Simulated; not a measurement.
Run report: TaRu, single-point calculation

TaRu (Pm-3m, 4 atoms in the cell), computed with DFT, PBE, all-electron LAPW.

The run did not end well. Figures and captions count atoms from 1; the log counts them from 0 in places.

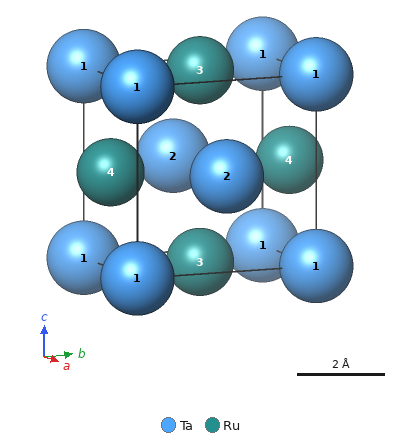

Fig. 1: The structure (spheres-only view of the cell of the calculation, seen slightly off an axis; atoms are numbered from 1 in the order of the input).

### Outcome

- outcome: stopped at the time limit
- space group (tolerance 0.01 Å): Pm-3m (221)
- hardware: 2 threads of Intel Xeon (Granite Rapids), 64 GiB of memory available, shared host
- wall time: 4.2 min (CPU time 8.4 min)
- peak memory: 3.2 GiB

Settings chosen away from the usual ones: accuracy = "medium", crystal.symmetry = {"detect": false}. The run was cut off by its time limit, so the output is incomplete.

### The input
```yaml
crystal:
  lattice:
    - [0.0, 0.0, 3.1738080103]
    - [3.1738080103, -3.1738080103, 0.0]
    - [3.1738080103, 3.1738080103, 0.0]
  atoms:
    - { symbol: Ta, position: [0.0, 0.0, 0.0] }
    - { symbol: Ta, position: [0.0, 0.5, 0.5] }
    - { symbol: Ru, position: [0.5, 0.5, 0.0] }
    - { symbol: Ru, position: [0.5, 0.0, 0.5] }
  symmetry: { detect: false }
kpoints:
  mp_grid: { grid: [11, 8, 8] }
scf:
  occupations: { method: fermi_dirac, width: 0.05 }
hamiltonian:
  xc: pbe
  pseudopotentials: { kind: all_electron, lapw: { basis_error: 0.001 } }
output:
  forces: true
  stress: true
  eigenvalues: true
accuracy: medium
```

Command:
```bash
dft run input.yaml --threads 2 --pin off --max-ram 4096MiB --backend cpu --events-out ev --progress --plain --runs-dir out
```

### Log
```
LAPW: plane waves up to 8.473 Å⁻¹, error target 1.0e-3 eV per atom; small_component_spin mean_spin; Ru in spheres of 1.342 Å, 26 of its electrons in bands, Dirac shells []; Ta in spheres of 1.407 Å, 43 of its electrons in bands, Dirac shells [] (how accurate: hamiltonian.pseudopotentials.lapw.basis_error, Limitations)
Engine: dft, x86_64-unknown-linux-gnu
Pseudopotentials: kind: all_electron
Pseudopotential: Ta, LAPW, valence charge 43, lapw/all_electron/scalar/gaussian/Ta, Koelling and Harmon's equation, gaussian nucleus
Pseudopotential: Ru, LAPW, valence charge 26, lapw/all_electron/scalar/gaussian/Ru, Koelling and Harmon's equation, gaussian nucleus
Functional definition: PBE
  parameter kappa = 0.804
  parameter beta = 0.06672455060314922
  exchange = pbe_x(kappa = kappa, mu = beta*pi^2/3)
  correlation = pbe_c(beta = beta)
Crystal: 4 atoms, lattice volume = 63.940 Å³
Basis set: ecut = 273.50560041136237 eV, 657 PW (Γ), exchange–correlation at level 2
Bands: 83, of which v1, the nominal top of the filled ones, is band 69 counted from 1 (68 counted from 0)
Symmetry: 1 space group operations
k-points: 354 of 704 (time reversal used)
Non-local potential: Ta, projectors of the file, none
Non-local potential: Ru, projectors of the file, none
Initial density: superposition of atomic densities (chi_scale 0.1, normalization cell, long waves kept (reshape's long-wave potential 0.00 eV rms))
Initial wavefunctions: plane waves of lowest kinetic energy (no species holds an atomic orbital)
Functional: x = pbe(κ = 0.804, μ = 0.2195149727645171), c = pbe(β = 0.06672455060314922)
iter 1 solved again at ethr=1.87e-3 eV; its pass at ethr=1.00e-1 eV (dr2=2.59e0 eV) is discarded
SCF iter   1: F=—  HF=-1095731.645796 eV  |F-HF|=—  |Δ(HF+E_count)|=         —  Δρ=6.00e-2  dr2=2.59e0  ethr=1.87e-3  ⟨swp⟩=2.0  Hψ=178659  notcnv=0
preconditioner: auto → Kerker (q_TF=auto, 3.102 Å⁻¹)  [metal: Δε(μ)=0.003 eV  Ē_g=20.442 eV  σ=0.050 eV  W_gap=0.02  n_scr=30 (ndim 8)  ℏωp=37.7 eV  f_vac=0.000  D(μ)=4.28/eV (n_scr^D=46)]
SCF iter   2: F=—  HF=-1095733.250590 eV  |F-HF|=—  |Δ(HF+E_count)|=    1.60e0  Δρ=9.14e-2  dr2=1.01e1  ethr=1.87e-3  ⟨swp⟩=2.2  Hψ=87550  notcnv=0  recentre
iter 3 solved again at ethr=1.51e-4 eV; its pass at ethr=1.87e-3 eV (dr2=2.09e-1 eV) is discarded
SCF iter   3: F=—  HF=-1095729.898214 eV  |F-HF|=—  |Δ(HF+E_count)|=    3.35e0  Δρ=2.20e-2  dr2=2.09e-1  ethr=1.51e-4  ⟨swp⟩=2.0  Hψ=143361  notcnv=0
SCF iter   4: F=—  HF=-1095729.697245 eV  |F-HF|=—  |Δ(HF+E_count)|=         —  Δρ=7.34e-3  dr2=3.98e-2  ethr=1.51e-4  ⟨swp⟩=2.0  Hψ=86759  notcnv=0
the basis was enlarged: its passes take 551.3 KiB over the memory plan, 2 of 2 planned eigensolver slots
SCF iter   5: F=—  HF=-1095729.686797 eV  |F-HF|=—  |Δ(HF+E_count)|=   1.04e-2  Δρ=5.58e-3  dr2=1.87e-2  ethr=2.88e-5  ⟨swp⟩=2.0  Hψ=87386  notcnv=0
SCF iter   6: F=—  HF=-1095729.691778 eV  |F-HF|=—  |Δ(HF+E_count)|=   4.98e-3  Δρ=3.40e-3  dr2=9.48e-3  ethr=1.36e-5  ⟨swp⟩=2.0  Hψ=85357  notcnv=0
SCF iter   7: F=—  HF=-1095729.691018 eV  |F-HF|=—  |Δ(HF+E_count)|=   7.60e-4  Δρ=3.44e-3  dr2=1.42e-2  ethr=6.87e-6  ⟨swp⟩=2.0  Hψ=81784  notcnv=0
SCF iter   8: F=—  HF=-1095729.688416 eV  |F-HF|=—  |Δ(HF+E_count)|=   2.60e-3  Δρ=8.93e-4  dr2=7.23e-4  ethr=6.87e-6  ⟨swp⟩=2.0  Hψ=81724  notcnv=0
SCF iter   9: F=—  HF=-1095729.688171 eV  |F-HF|=—  |Δ(HF+E_count)|=   2.46e-4  Δρ=1.90e-4  dr2=2.52e-5  ethr=5.24e-7  ⟨swp⟩=2.0  Hψ=87392  notcnv=0
SCF iter  10: F=—  HF=-1095729.688190 eV  |F-HF|=—  |Δ(HF+E_count)|=   1.90e-5  Δρ=3.16e-4  dr2=1.75e-4  ethr=1.83e-8  ⟨swp⟩=2.2  Hψ=87503  notcnv=0
```

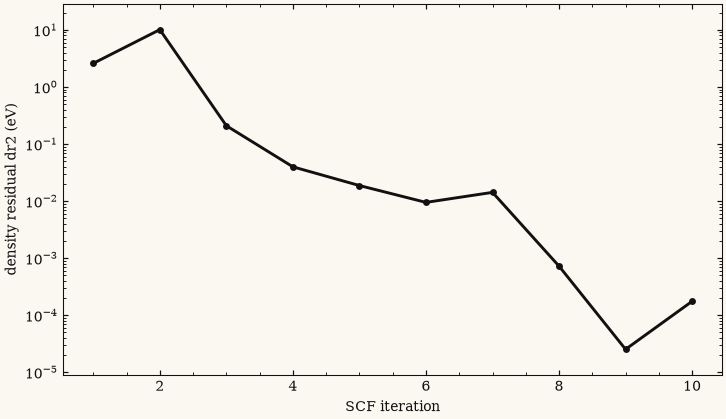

Fig. 2: Convergence of the self-consistent field: density residual dr2 against the SCF iteration. The run ended after 10 iterations.
